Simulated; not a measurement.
**CH₁₂OSi₄Zn···HF: density, localisation and related maps**

```yaml
atoms:
  - { symbol: Zn, position_ang: [-0.4989, 0.5655, 2.2569] }
  - { symbol: C, position_ang: [-1.3830, 0.7132, 3.9568] }
  - { symbol: O, position_ang: [0.6203, 0.4357, 0.8511] }
  - { symbol: Si, position_ang: [0.7844, -0.1199, -0.6570] }
  - { symbol: Si, position_ang: [-0.5947, 1.0554, -2.1647] }
  - { symbol: Si, position_ang: [0.1365, -2.3663, -0.9033] }
  - { symbol: Si, position_ang: [2.9760, 0.1173, -1.4577] }
  - { symbol: H, position_ang: [-2.2727, 0.7994, -0.1682] }
  - { symbol: F, position_ang: [-2.4467, 0.7181, 0.7518] }
  - { symbol: H, position_ang: [-2.0033, -0.1684, 4.1306] }
  - { symbol: H, position_ang: [-0.6673, 0.8014, 4.7754] }
  - { symbol: H, position_ang: [-2.0307, 1.5919, 3.9610] }
  - { symbol: H, position_ang: [-0.6144, 0.4607, -3.5280] }
  - { symbol: H, position_ang: [-0.2912, 2.5085, -2.2674] }
  - { symbol: H, position_ang: [-2.0359, 0.9977, -1.7081] }
  - { symbol: H, position_ang: [0.2724, -2.7928, -2.3241] }
  - { symbol: H, position_ang: [-1.2891, -2.5403, -0.4988] }
  - { symbol: H, position_ang: [0.9640, -3.2690, -0.0552] }
  - { symbol: H, position_ang: [3.0247, -0.3554, -2.8704] }
  - { symbol: H, position_ang: [3.4142, 1.5399, -1.4236] }
  - { symbol: H, position_ang: [3.9350, -0.6923, -0.6570] }
```

The reactant side of a reaction path; geometry: PBE0-D4/def2-TZVP.

Theory: RKS PBE0-D4/def2-TZVPP.

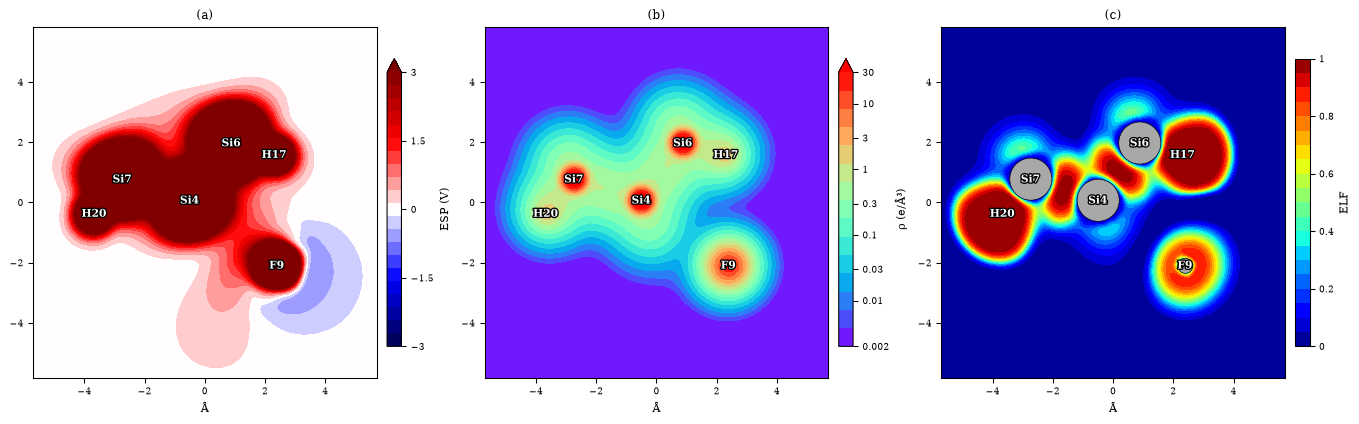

Figure 1. (a) molecular electrostatic potential; (b) total electron density; (c) electron localisation function on the plane of atoms Si6, Si4 and Si7. Grey discs cover the atomic cores in the ELF map.

Read the bonding off the picture.

Answer.
- Atoms in the plane: Si, F and H.
- Si–Si (2.35 Å): ρ is about 0.63 e/Å³ halfway; the ELF peaks at about 1 between the atoms, as expected for a shared electron pair.
- The ELF also peaks beside F9, away from the bonds: lone-pair regions.
- Outside the dense part of the complex the potential is most negative (−0.7 V) near F9.

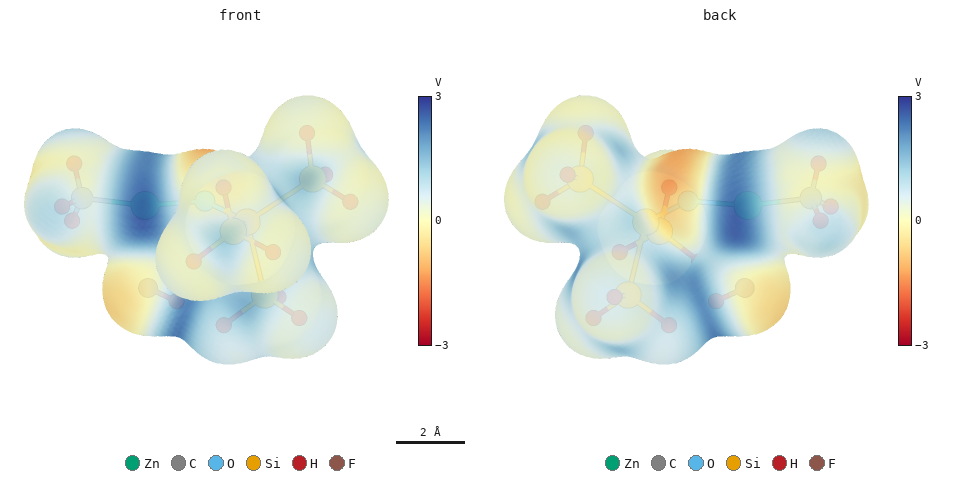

Figure 2. The electrostatic potential painted on the density surface at 0.004 e/bohr³, seen from the front and from behind; the colour scale runs from red (negative) to blue (positive).

Describe the electrostatic potential map.

Answer. The most negative region (about −1.2 V) lies over O3, the most positive (about +2.6 V) over Zn1. O3 is a likely acceptor of a hydrogen bond.

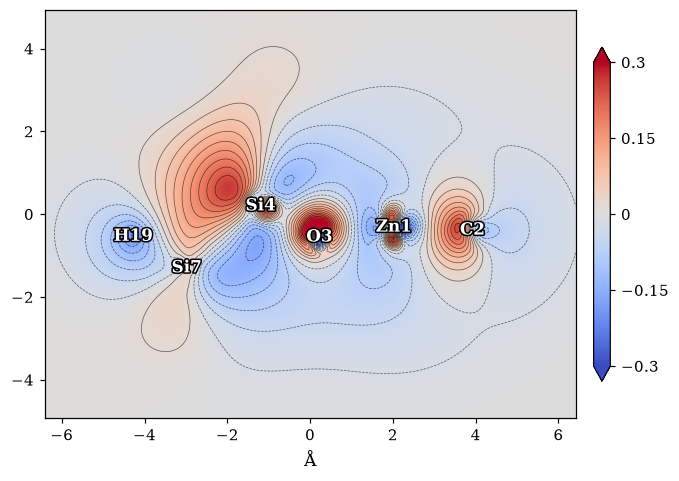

Figure 3. The LUMO on the plane of atoms Zn1, O3 and Si4 (values in Å⁻³ᐟ²; the overall sign is arbitrary).

Describe this orbital and give its energy.

Answer. It lies mainly on Si4 (about 25 %), Zn1 (about 15 %), Si5 (about 10 %), Si6 (about 10 %), Si7 (about 10 %) and O3 (about 5 %). Its energy is −1.06 eV.

Run time: the PBE0-D4/def2-TZVPP run behind this (21 atoms in its input) took 5.5 s on one NVIDIA H100 GPU, with 4 threads of AMD EPYC 7R13. Launch command: `dft run in.yaml --threads 4 --pin off --events-out ev --progress --plain --max-ram 66560MiB --backend cuda --devices 0, --max-vram 37GiB`. The host and GPU were shared with other jobs. The program was a development build.
